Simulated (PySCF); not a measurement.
# One shape, several levels: ClNO (nitrosyl chloride)

We compute a comparison of 3 runs (BCCD(T)/STO-6G, CCSDT(Q)/STO-6G, CCSDTQ/STO-6G) of ClNO (nitrosyl chloride). The job is set up through a Python script.

The calculation is run with PySCF 2.14.0.

## Step 1: The structure to begin with

The species is ClNO (3 atoms), typed as a singlet with charge 0. SMILES: `O=NCl`. Geometry: relaxed at PBE0-D4/def2-TZVP.

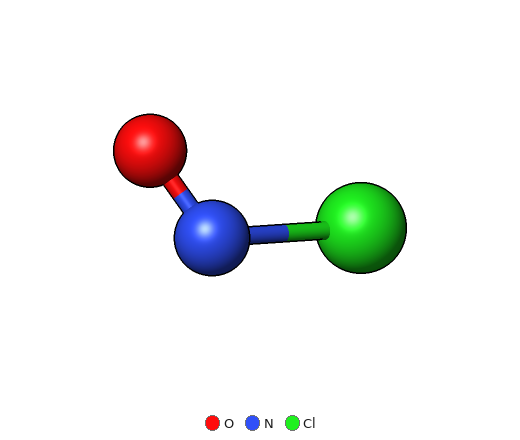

The structure, seen from a chosen angle (oxygen red, nitrogen blue, chlorine green).

## Step 2: A single-point energy at BCCD(T)/STO-6G (run 1)

run.py reads:

```python
from pyscf import gto, scf, cc
from pyscf.cc.bccd import bccd_kernel_

system = gto.M(
    atom='''
O      1.000080    -0.338330     0.513880
N      0.052050    -0.599550    -0.035840
Cl    -1.052130     0.937900    -0.478040
''',
    spin=0,
    charge=0,
    max_memory=1860,
    basis='sto-6g',
    verbose=3,
)

mf = scf.RHF(system)
mf.conv_tol = 1e-10
mf.kernel()
if not mf.converged:
    mf = mf.newton().run(mf.mo_coeff, mf.mo_occ)

mycc = cc.CCSD(mf, frozen=7).run()
mycc = bccd_kernel_(mycc, diis=True)
e_t = mycc.ccsd_t()
e_tot = mycc.e_tot + e_t
print('Final energy', e_tot)
```

The run is started by

```sh
OMP_NUM_THREADS=1 python run.py
```

The program printed:

```text
converged SCF energy = -586.697505126614
E(CCSD) = -586.8632857202514  E_corr = -0.1657805936378448
BCCD loop starts.

[... 22 lines left out ...]
CCSD converged
[... 24 lines left out ...]
CCSD converged
[... 22 lines left out ...]
CCSD converged
[... 20 lines left out ...]
CCSD converged
[... 18 lines left out ...]
CCSD converged
[... 3 lines left out ...]
Final energy -586.8711768412534
```

Wall time 1.4 s (1 thread of Arm Neoverse V1, shared host); peak memory 0.1 GiB.

## Step 3: A single-point energy at CCSDT(Q)/STO-6G (run 2)

calc.py reads:

```python
from pyscf import gto, cc

mol = gto.Mole()
mol.atom = '''
O      1.000080    -0.338330     0.513880
N      0.052050    -0.599550    -0.035840
Cl    -1.052130     0.937900    -0.478040
'''
mol.basis = 'sto-6g'
mol.charge = 0
mol.verbose = 4
mol.max_memory = 1860
mol.build()

mf = mol.RHF()
mf.conv_tol = 1e-10
mf.kernel()
if not mf.converged:
    mf = mf.newton().run(mf.mo_coeff, mf.mo_occ)

mycc = cc.CCSDT(mf, frozen=7)
mycc.kernel()
e_bracket, e_q = mycc.ccsdt_q()
etot = mycc.e_tot + e_q
print('Final energy', etot)
```

The run is started by

```sh
OMP_NUM_THREADS=1 python calc.py
```

The program printed:

```text
PySCF version 2.14.0

[... 59 lines left out ...]
converged SCF energy = -586.697505126614
[... 16 lines left out ...]
WARN: A large `blksize` is being used, which may cause large memory consumption
[... 13 lines left out ...]
Init t2, MP2 energy = -586.847394188616  E_corr(MP2) -0.149889062002
[... 20 lines left out ...]
RCCSDT converged
[... 5 lines left out ...]
Final energy -586.8735017730214
```

Run time: 3.6 s. Hardware: 1 thread of Arm Neoverse V1, shared host; peak memory 0.12 GiB.

## Step 4: A single-point energy at CCSDTQ/STO-6G (run 3)

calc.py reads:

```python
from pyscf import gto, scf, cc

mol = gto.M(
    atom='O 1.000080 -0.338330 0.513880; N 0.052050 -0.599550 -0.035840; Cl -1.052130 0.937900 -0.478040',
    verbose=4,
    basis='sto-6g',
    max_memory=1860,
)

hf = scf.RHF(mol)
hf.conv_tol = 1e-10
hf.kernel()
if not hf.converged:
    hf = hf.newton().run(hf.mo_coeff, hf.mo_occ)

mycc = cc.CCSDTQ(hf, frozen=7)
mycc.kernel()
energy = mycc.e_tot
print(f'total energy: {energy:.8f} hartree')
```

The run is started by

```sh
OMP_NUM_THREADS=1 python calc.py
```

The program printed:

```text
PySCF version 2.14.0

[... 59 lines left out ...]
converged SCF energy = -586.697505126614
[... 24 lines left out ...]
Init t2, MP2 energy = -586.847394188616  E_corr(MP2) -0.149889062002
[... 24 lines left out ...]
RCCSDTQ converged
[... 3 lines left out ...]
total energy: -586.87355761 hartree
```

Run time: 13 s. Hardware: 1 thread of Arm Neoverse V1, shared host; peak memory 0.12 GiB.

## Step 5: The series

```csv
run,level,energy (Eh),correlation energy (mEh),wall time
1,BCCD(T)/STO-6G,-586.871177,-173.7,1.4 s
2,CCSDT(Q)/STO-6G,-586.873502,-176.0,3.6 s
3,CCSDTQ/STO-6G,-586.873558,-176.1,13 s
```

## Step 6: What came out

```
                                          quantity          value
                               run 3: total energy  -586.87356 Eh
       run 3: dipole moment (Hartree–Fock density)         2.29 D
        run 3: HOMO energy (Hartree–Fock orbitals)       -9.63 eV
        run 3: LUMO energy (Hartree–Fock orbitals)        3.79 eV
      run 3: HOMO–LUMO gap (Hartree–Fock orbitals)       13.42 eV
run 3: correlation energy (7 core orbitals frozen)     -176.1 mEh
                              run 3: T1 diagnostic          0.020
```

**Reading.** All runs together took 18 s, the longest 13 s.
